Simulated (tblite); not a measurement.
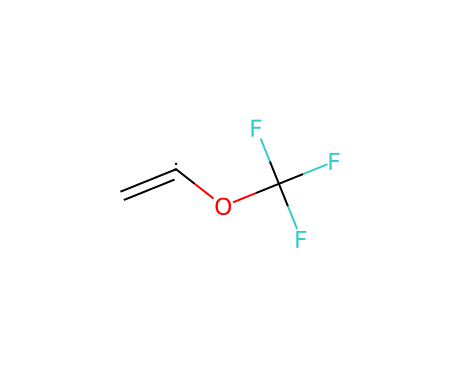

The picture comes from a calculation with tblite.

A structural formula. Charge 0, doublet.

Transcribe the drawing into SMILES.

Answer. C=[C]OC(F)(F)F

Give the formula, hydrogens included.

Answer. C3H2F3O.

An optimisation with GFN2-xTB gave a structure of which point group?

Answer. C1. Other conformers may differ.

Timing: the GFN2-xTB harmonic vibrations run behind this (9 atoms in its input) needed 0.16 s (wall time) on one thread of Arm Neoverse V1, with a peak memory of 0.18 GiB. The host was shared with other jobs.
